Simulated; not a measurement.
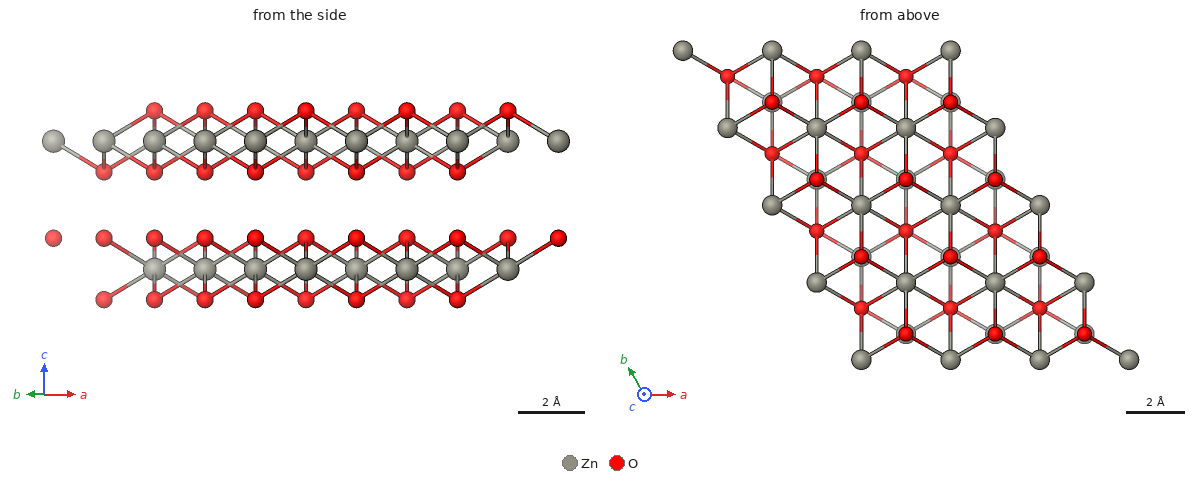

A ball-and-stick picture of a periodic slab, seen from the side and from above. The surface normal points up in side views; the vacuum is left out. 3×4 cells are drawn in the plane, with atoms at the edges repeated.

The cell holds 2 Zn, 4 O.

**Which elements lie outermost on each side?**

The top face ends in O, the bottom face in O. The two faces are alike.

**How far apart are the outermost atoms along the normal?**

About 6 Å from the lowest to the highest atom.

**What layers make up the slab, from top to bottom?**

Six planes: O / Zn / O / O / Zn / O.

**Describe the bonding.**

Each Zn atom is coordinated by six O in a distorted octahedral arrangement at about 2.0 Å. O is linked to three Zn in a trigonal pyramidal arrangement at about 2.0 Å. The contacts within bonding distance build ZnO2 layers parallel to the surface.

Provenance: a structure type filled with these elements by a generator (whether the compound takes this form wasn't checked). Relaxation method: unnamed code, DFT PBE+D3(BJ), scalar-relativistic, plane waves, PAW.

Cost: the PBE+D3(BJ) cell relaxation behind this (6 atoms in its input) took 8.5 min (wall time) on one thread of Intel Xeon at 2.5 GHz (Skylake/Cascade Lake), with a peak memory of 0.73 GiB. The host was shared, so the time is rough. The program was a development build.
